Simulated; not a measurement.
# Cu/BN/Ni, plane by plane

A film of BN between Cu and Ni, with empty space beyond the electrodes. The atoms were relaxed with PBE.

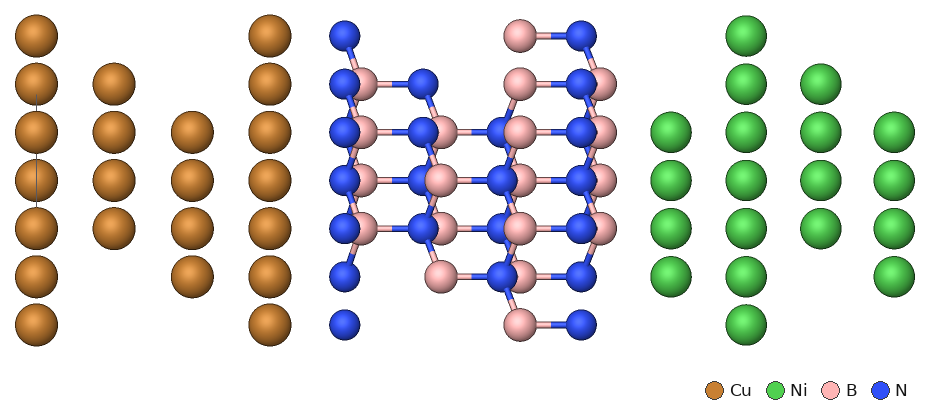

BN has the zinc-blende structure here. Left to right the picture shows four planes of Cu, eight planes that each hold B or N, and four planes of Ni. From its first to its last plane the BN film measures 6.81 Å. Next to it the electrodes' nearest planes stand 1.99 Å away on the left and 1.89 Å on the right. To share one net in the plane, the materials are stretched (+) or compressed (−) along the interface: Ni by +3.1 %.

| plane | atoms | distance to the next (Å) |
| --- | --- | --- |
| 1 | 1 Cu | 2.07 |
| 2 | 1 Cu | 2.09 |
| 3 | 1 Cu | 2.07 |
| 4 | 1 Cu | 1.99 |
| 5 | 1 N | 0.44 |
| 6 | 1 B | 1.65 |
| 7 | 1 N | 0.48 |
| 8 | 1 B | 1.62 |
| 9 | 1 N | 0.48 |
| 10 | 1 B | 1.63 |
| 11 | 1 N | 0.50 |
| 12 | 1 B | 1.89 |
| 13 | 1 Ni | 2.00 |
| 14 | 1 Ni | 1.99 |
| 15 | 1 Ni | 1.96 |
| 16 | 1 Ni |  |

Measured cost: 3.2 min on 4 threads of Arm Neoverse V1, shared host (relaxation of atoms, PBE, spin-polarised, CuNiBN, 16 atoms, k-mesh 12×12×1, cutoff 420 eV).
